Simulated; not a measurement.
# Sr3Br: the cost of one run

Computed with an electronic-structure code (DFT PBE, scalar-relativistic, plane waves, PAW, unless a step's input says otherwise).

1 further run of the same task is left out (it didn't finish).

## 1. The system as given

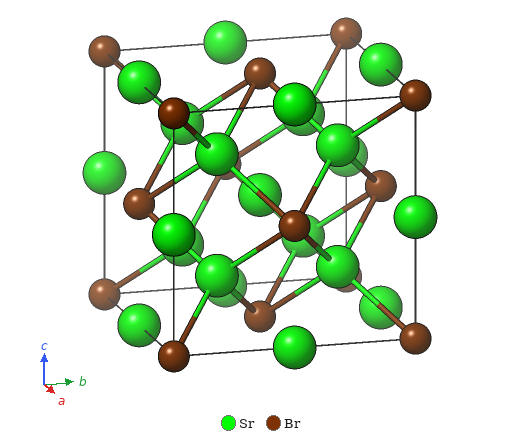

Start, viewed slightly off an axis; strontium green, bromine brown. Atoms on the faces are drawn again on the opposite ones. The cell drawn here is the conventional one.

Structure file:

```cif
data_structure
_symmetry_space_group_name_H-M 'Fm-3m'
_symmetry_Int_Tables_number 225
_cell_length_a 8.3502
_cell_length_b 8.3502
_cell_length_c 8.3502
_cell_angle_alpha 90.000
_cell_angle_beta 90.000
_cell_angle_gamma 90.000
_cell_volume 582.23
loop_
_atom_site_label
_atom_site_type_symbol
_atom_site_symmetry_multiplicity
_atom_site_Wyckoff_symbol
_atom_site_fract_x
_atom_site_fract_y
_atom_site_fract_z
_atom_site_occupancy
Sr1 Sr 4 b 0.50000 0.00000 0.00000 1
Sr2 Sr 8 c 0.25000 0.75000 0.75000 1
Br1 Br 4 a 0.00000 0.00000 0.00000 1
```

This is candidate A: anti-BiF3 (D0_3) type (Fm-3m, No. 225).

(A quick probe on a coarse mesh, which set the mesh and smearing, is not shown.)

## 3. A loose first relaxation (candidate A)

The input, input.yaml:

```yaml
crystal:
  lattice:
    - [0.0, 4.1751141018, 4.1751141018]
    - [4.1751141018, 0.0, 4.1751141018]
    - [4.1751141018, 4.1751141018, 0.0]
  atoms:
    - { symbol: Sr, position: [0.5, 0.5, 0.5] }
    - { symbol: Sr, position: [0.25, 0.25, 0.25] }
    - { symbol: Sr, position: [0.75, 0.75, 0.75] }
    - { symbol: Br, position: [0.0, 0.0, 0.0] }
basis:
  ecutwfc: 420
kpoints:
  mp_grid: { grid: [4, 4, 4] }
hamiltonian:
  xc: pbe
scf:
  occupations: { method: gaussian, width: 0.1 }
  lower_state_search: "off"
output:
  forces: true
  stress: true
  eigenvalues: true
relax:
  adjacent_minimum: "off"
  f_tol: 0.04
  max_steps: 70
  cell: { stress_tol: 0.4 }
```

On the command line:

```sh
dft run input.yaml --threads 1 --pin off --max-ram 2560MiB --backend cpu --events-out ev --progress --plain --runs-dir out
```

What time and memory should one allow on 1 thread of Intel Xeon Platinum 8259CL at 2.50GHz (Skylake/Cascade Lake), shared host?

About 10 s, with a peak of 0.45 GiB.
